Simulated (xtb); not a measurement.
# C2H5BGe (SMILES [BH2][GeH2][C]#C): GFN0-xTB

Aim: the energy change on altering one bond length of C2H5BGe at GFN0-xTB, from 2 runs. 

The calculation is run with xtb 6.7.1.

7 further runs of the same task are left out: 7 set aside as unsound or not needed.

## (1) The structure to begin with

The species is C2H5BGe (9 atoms), meant as a singlet with charge 0. SMILES: `[BH2][GeH2][C]#C`. The shape comes from GFN2-xTB, which is rough for such elements, and wasn't checked as a minimum.

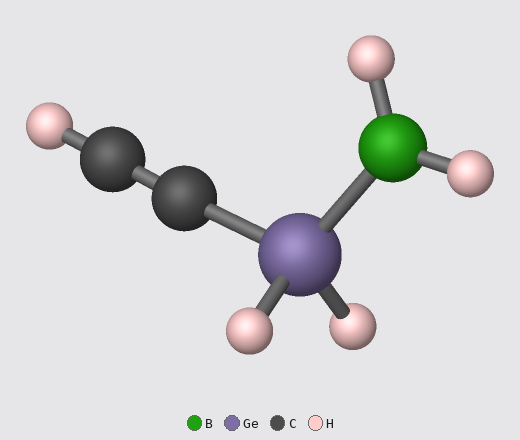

The structure, seen from a chosen angle (boron green, germanium purple, carbon dark grey, hydrogen pink).

## (2) Energy and forces at GFN0-xTB

File coord:

```
$coord
     -1.245612975047      2.286870966977     -2.534160527646  b
      0.576914488587     -0.747689038469     -1.204454740053  ge
      0.501760080611     -1.119662728841      2.372154306981  c
      0.402341589194     -1.281479976892      4.637879238624  c
     -1.486893206639      2.576528187360     -4.705852687327  h
     -2.074994873884      3.817889278626     -1.183686649943  h
     -0.345952161635     -3.261988544545     -2.167119022460  h
      3.351845021771     -0.828758289216     -1.834848477967  h
      0.320592037043     -1.441747649522      6.620088559789  h
$end
```

Command:

```bash
$ xtb coord --grad --json --gfn 0 > xtb.out 2> xtb.err
```

The log of the run:

```text
* xtb version 6.7.1
[...]
          :  # basis functions                  32          :
[...]
          :  # electrons                        20          :
[...]
 Zeroth order Hamiltonian       ...        0 min,  0.000 sec ( 11.831%)
[...]
         ::                     SUMMARY                     ::
         :::::::::::::::::::::::::::::::::::::::::::::::::::::
         :: total energy             -10.327472474220 Eh    ::
         :: gradient norm              0.021270176257 Eh/a0 ::
         :: HOMO-LUMO gap              3.701514018586 eV    ::
         ::.................................................::
         :: H0 energy                -10.428679116803 Eh    ::
         :: repulsion energy           0.202607929204 Eh    ::
         :: electrostat energy        -0.099541667200 Eh    ::
         :: -> Gsolv                   0.000000000000 Eh    ::
         ::    -> Gsasa                0.000000000000 Eh    ::
         ::    -> Gshift               0.000000000000 Eh    ::
         :: dispersion energy         -0.001859619422 Eh    ::
         :: short-range corr.         -0.000000000000 Eh    ::
         :: add. restraining           0.000000000000 Eh    ::
         :: total charge               0.000000000000 e     ::
         :::::::::::::::::::::::::::::::::::::::::::::::::::::
[...]
        10        2.0000           -0.4202476             -11.4355 (HOMO)
        11                         -0.2842195              -7.7340 (LUMO)
[...]
     #   Z          covCN         q      C6AA      α(0)
     1   5 b        2.837    -0.256    45.175    10.949
     2  32 ge       3.727     0.636   173.787    23.511
     3   6 c        1.877    -0.287    40.569    10.276
     4   6 c        1.911    -0.163    36.377     9.729
     5   1 h        0.940     0.069     2.094     2.262
     6   1 h        0.940     0.083     1.946     2.181
     7   1 h        0.937    -0.113     6.023     3.837
     8   1 h        0.936    -0.112     6.006     3.832
     9   1 h        0.928     0.144     1.434     1.873
[...]
     #   Z sym  total        # sym  WBO       # sym  WBO       # sym  WBO
 ---------------------------------------------------------------------------
     1   5 b    2.650 --     2 ge   0.870     6 h    0.824     5 h    0.822
     2  32 ge   3.849 --     3 c    0.956     8 h    0.891     7 h    0.890
                             1 b    0.870
     3   6 c    3.894 --     4 c    2.860     2 ge   0.956
     4   6 c    3.967 --     3 c    2.860     9 h    0.963
     5   1 h    0.887 --     1 b    0.822
     6   1 h    0.888 --     1 b    0.824
     7   1 h    0.970 --     2 ge   0.890
     8   1 h    0.970 --     2 ge   0.891
     9   1 h    0.985 --     4 c    0.963
 ---------------------------------------------------------------------------
[...]
          | TOTAL ENERGY              -10.327472474220 Eh   |
          | GRADIENT NORM               0.021270176257 Eh/α |
          | HOMO-LUMO GAP               3.701514018586 eV   |
           -------------------------------------------------
[...]
```

Standard error:

```text
normal termination of xtb
```

Wall time 0.043 s (1 thread of Intel Xeon Platinum 8259CL at 2.50GHz (Skylake/Cascade Lake), shared host).

## (3) The distorted shape at the same level

File start.xyz:

```xyz
9
start
B     -0.87939100     1.21659400    -1.29098700
Ge     0.08504900    -0.38922600    -0.58733700
C      0.04527900    -0.58606600     1.30532300
C     -0.00733100    -0.67169600     2.50429300
H     -1.00707100     1.36987400    -2.44019700
H     -1.31828100     2.02677400    -0.57634700
H     -0.40331100    -1.71973600    -1.09675700
H      1.77372000    -0.43856000    -0.97096000
H     -0.05059100    -0.75650600     3.55323300
```

Command:

```bash
$ xtb start.xyz --gfn 0 --grad --parallel 1 | tee start.out
```

The log of the run, cut to the lines that bear on the results:

```text
* xtb version 6.7.1
[...]
          :  # basis functions                  32          :
[...]
          :  # electrons                        20          :
[...]
 Zeroth order Hamiltonian       ...        0 min,  0.000 sec ( 11.194%)
[...]
         ::                     SUMMARY                     ::
         :::::::::::::::::::::::::::::::::::::::::::::::::::::
         :: total energy             -10.319526794531 Eh    ::
         :: gradient norm              0.050018259775 Eh/a0 ::
         :: HOMO-LUMO gap              3.600031493034 eV    ::
         ::.................................................::
         :: H0 energy                -10.415407074533 Eh    ::
         :: repulsion energy           0.195109560009 Eh    ::
         :: electrostat energy        -0.097368049874 Eh    ::
         :: -> Gsolv                   0.000000000000 Eh    ::
         ::    -> Gsasa                0.000000000000 Eh    ::
         ::    -> Gshift               0.000000000000 Eh    ::
         :: dispersion energy         -0.001861230132 Eh    ::
         :: short-range corr.         -0.000000000000 Eh    ::
         :: add. restraining           0.000000000000 Eh    ::
         :: total charge              -0.000000000000 e     ::
         :::::::::::::::::::::::::::::::::::::::::::::::::::::
[...]
        10        2.0000           -0.4220865             -11.4856 (HOMO)
        11                         -0.2897878              -7.8855 (LUMO)
[...]
          | TOTAL ENERGY              -10.319526794531 Eh   |
          | GRADIENT NORM               0.050018259775 Eh/α |
          | HOMO-LUMO GAP               3.600031493034 eV   |
           -------------------------------------------------
[...]
```

Standard error:

```text
normal termination of xtb
```

It took 0.048 s on 1 thread of Intel Xeon Platinum 8259CL at 2.50GHz (Skylake/Cascade Lake), shared host.

## (4) Results

Level: GFN0-xTB.

```
                                                          quantity         value
                                         first shape: total energy  -10.32747 Eh
                                        first shape: dipole moment        2.69 D
                                          first shape: HOMO energy     -11.44 eV
                                          first shape: LUMO energy      -7.73 eV
                                        first shape: HOMO–LUMO gap       3.70 eV
                                    first shape: dispersion energy  -4.88 kJ/mol
                             first shape: largest force on an atom    0.539 eV/Å
                       first shape: mean polarisability (D4 model)    68.5 bohr³
                                     distorted shape: total energy  -10.31953 Eh
                                    distorted shape: dipole moment        3.33 D
                                      distorted shape: HOMO energy     -11.49 eV
                                      distorted shape: LUMO energy      -7.89 eV
                                    distorted shape: HOMO–LUMO gap       3.60 eV
                                distorted shape: dispersion energy  -4.89 kJ/mol
                         distorted shape: largest force on an atom    1.722 eV/Å
                   distorted shape: mean polarisability (D4 model)    68.5 bohr³
energy change with the Ge2–H8 bond stretched from 1.506 to 1.732 Å      0.216 eV
```

**Reading.** With the Ge2–H8 bond stretched from 1.506 to 1.732 Å the energy rises by 0.22 eV (5.0 kcal/mol). The first shape isn't relaxed at this level, so the change isn't measured from a minimum. The largest force (first shape) is 0.54 eV/Å: the shape isn't a stationary point for this species at this level.
